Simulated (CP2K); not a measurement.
# NEXAFS of acetic acid from linear-response TDDFT, part 3 of 3

Aim: the absorption lines of gas-phase acetic acid (C K and O K edges), atom by atom, and how they depend on functional, basis and the core-level correction.

CP2K 2026.2; core excitations of acetic acid by linear-response TDDFT with core-valence separation.

So far. Step 9 (Another basis, C K edge): Against PBEh(45%) in aug-cc-pVDZ, the leading line moves by +0.10 eV, to 283.63 eV. For C1 the rule picks another line of the list in the two runs, so no shift is given. The next line of C2 over the strength cut lies 5.99 eV higher, against 4.45. Step 10 (GW2X on another functional, O K edge): The closing ENERGY line (-227.841 Ha) differs from the SCF total energy (-228.886 Ha); it is printed after the GW2X step and isn't used here.

### Step 10. GW2X on another functional, O K edge (continued)

Level of this step: core excitations by linear-response TDDFT with core-valence separation, all-electron GAPW, PBEh(60%), GW2X correction of the core level (CP2K).

Against PBEh(45%) in aug-cc-pVDZ, the leading lines move by +4.51 eV (O3, to 535.39) and +3.37 eV (O4, to 530.83). The next line of O3 over the strength cut lies 0.06 eV higher, against 0.48.

```tsv
atom	GW2X shift (eV)	core ionisation energy (eV)	leading line (eV)	term value (eV)
O3	-2.00	539.93	535.39	4.54
O4	-2.34	538.07	530.83	7.24
```

### Step 11. Full TDDFT, C K edge

Changed: the Tamm–Dancoff approximation dropped. The orbitals of the earlier run with this functional and basis are copied in, so most of the SCF is skipped.

The input, run.inp:

```
&GLOBAL
  PROJECT mol
  RUN_TYPE ENERGY
  PRINT_LEVEL LOW
&END GLOBAL
&FORCE_EVAL
  &DFT
    BASIS_SET_FILE_NAME EMSL_BASIS_SETS
    POTENTIAL_FILE_NAME POTENTIAL
    AUTO_BASIS RI_XAS MEDIUM
    CHARGE 0
    &MGRID
      CUTOFF 300
      REL_CUTOFF 50
      NGRIDS 5
    &END MGRID
    &QS
      METHOD GAPW
    &END QS
    &POISSON
      PERIODIC NONE
      PSOLVER WAVELET
    &END POISSON
    &SCF
      SCF_GUESS RESTART
      EPS_SCF 1.0E-07
      MAX_SCF 60
    &END SCF
    &XC
      &XC_FUNCTIONAL
        &HYB_GGA_XC_PBEH
          _BETA 0.45
        &END HYB_GGA_XC_PBEH
      &END XC_FUNCTIONAL
      &HF
        FRACTION 0.45
        &MEMORY
          MAX_MEMORY 3000
        &END MEMORY
      &END HF
    &END XC
    &XAS_TDP
      &DONOR_STATES
        DEFINE_EXCITED BY_INDEX
        ATOM_LIST 1 2
        STATE_TYPES 1s 1s
        N_SEARCH 4
        LOCALIZE
      &END DONOR_STATES
      TAMM_DANCOFF F
      N_EXCITED 30
      GRID C 150 200
      &KERNEL
        RI_REGION 3
        &XC_FUNCTIONAL
          &HYB_GGA_XC_PBEH
            _BETA 0.45
          &END HYB_GGA_XC_PBEH
        &END XC_FUNCTIONAL
        &EXACT_EXCHANGE
          FRACTION 0.45
        &END EXACT_EXCHANGE
      &END KERNEL
    &END XAS_TDP
    &LOCALIZE
    &END LOCALIZE
  &END DFT
  &SUBSYS
    &CELL
      ABC 12 12 12
      PERIODIC NONE
    &END CELL
    &TOPOLOGY
      &CENTER_COORDINATES
      &END CENTER_COORDINATES
    &END TOPOLOGY
    &COORD
      C    -0.958722   -0.145722    0.014423
      C     0.463539    0.299194   -0.191133
      O     1.344345   -0.471656    0.530425
      O     0.838647    1.219222   -0.897447
      H    -1.629945    0.498907   -0.558473
      H    -1.075908   -1.189695   -0.305430
      H    -1.212758   -0.103379    1.081632
      H     2.230801   -0.106872    0.326004
    &END COORD
    &KIND C
      BASIS_SET aug-cc-pVDZ
      POTENTIAL ALL
    &END KIND
    &KIND O
      BASIS_SET aug-cc-pVDZ
      POTENTIAL ALL
    &END KIND
    &KIND H
      BASIS_SET aug-cc-pVDZ
      POTENTIAL ALL
    &END KIND
  &END SUBSYS
&END FORCE_EVAL
```

The run is started by

```
> OMP_NUM_THREADS=2 cp2k.psmp -i run.inp -o run.out
```

Numbers of over 12 decimals in the logs are rounded to 6 here.

What it wrote:

```text
 [... SCF ...]
 Total energy:                                              -228.878188
 [...]
  # Start of calculations for donor state of type 1s for atom   1 of kind C
    The following localized MO(s) have been associated with the donor state(s)
    based on the overlap with the components of a minimal STO basis:
                                             Spin   MO index     overlap(sum)
                                                1          4          0.99193
[...]
Mulliken population analysis retricted to the associated MO(s) yields:
                                                  Spin  MO index     charge
                                                     1         3      0.998
    Calculations done:
    First singlet XAS excitation energy (eV):                283.529757
  !===========================================================================!
  !     End of TDDFPT driven X-rays absorption spectroscopy calculations      !
  !===========================================================================!
 ENERGY| Total FORCE_EVAL ( QS ) energy [hartree]           -228.878188
```

Wall time 14 s (2 threads of Arm Neoverse V2, shared host); peak memory 1.2 GiB.

Against PBEh(45%) in aug-cc-pVDZ, the leading lines stay where they were.

### Step 12. The C K edge level by level

```tsv
level	exact exchange (%)	C1 (eV)	C2 (eV)
PBE	0	269.85	272.08
PBEh(45%)	45	285.12*	283.53
PBEh(45%) + GW2X	45	291.71*	290.45
```

Leading lines; a star marks one with a weaker line over the strength cut below it.

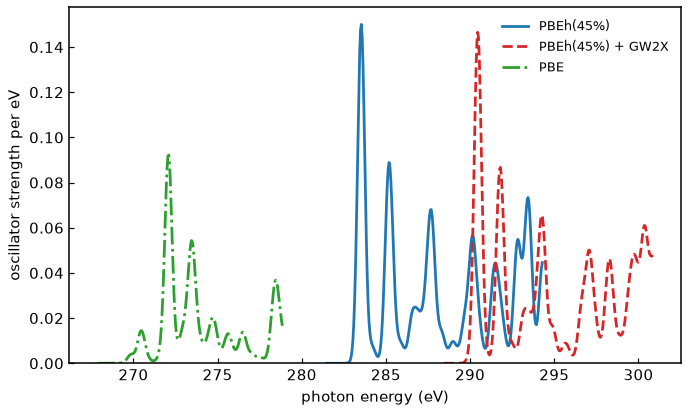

The spectrum at each level.

### Step 13. The O K edge level by level

```tsv
level	exact exchange (%)	O3 (eV)	O4 (eV)
PBEh(45%)	45	530.88	527.46
PBEh(60%)	60	537.39	533.17
PBEh(45%) + GW2X	45	536.21	532.45
PBEh(60%) + GW2X	60	535.39	530.83
```

Leading lines.

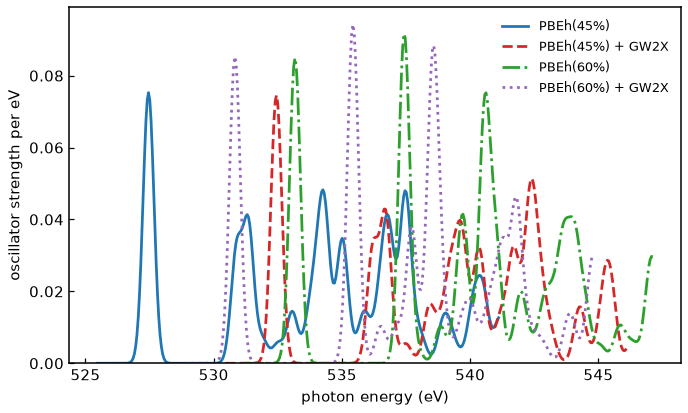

The spectrum at each level.

### Step 14. Outcome

```yaml
c_1s_ionisation_energy_pbeh_45_gw2x: C1 293.02 and C2 296.96 eV
o_1s_ionisation_energy_pbeh_45_gw2x: O3 539.82 and O4 537.98 eV
c_k_edge_leading_lines_pbeh_45_gw2x: C1 291.71 eV and C2 290.45 eV
o_k_edge_leading_lines_pbeh_45_gw2x: O3 536.21 eV and O4 532.45 eV
```

At PBEh(45%) + GW2X the leading lines run from C2 (bonded to C and 2 O) to C1 (bonded to C and 3 H) over 1.26 eV. With GW2X the ionisation energy of O3 follows the functional less (539.82 and 539.93 eV) than the term value does (3.61 and 4.54 eV). At the O K edge the leading line of O3 moves from 530.9 eV (PBEh(45%)) to 537.4 eV (PBEh(60%)); with GW2X it lies at 536.2 eV (PBEh(45%)) and 535.4 eV (PBEh(60%)). At PBEh(45%) + GW2X the leading lines run from O4 (bonded to C) to O3 (bonded to C and H) over 3.76 eV. Lines are vertical, at one geometry, with no vibrational structure. GW2X ionisation energies and lines can be off by 1 to 2 eV either way, and a good line position may hide errors that cancel. These values hold no scalar relativity, about 0.1 eV for C 1s. Rydberg lines, and the discretised continuum above threshold, depend on the basis and the box.

[Banner, clock and machine lines of the logs are left out without a mark of their own.]

[Logs are printed without paths, hosts, clocks, repeated set-up lines and the standing remarks that a program may print on its own settings, such as how far it seeks lower states.]

[Hosts, paths, dates, database ids (printed as entryN), source tags and the programs' standing remarks are cut or masked in the printed files.]
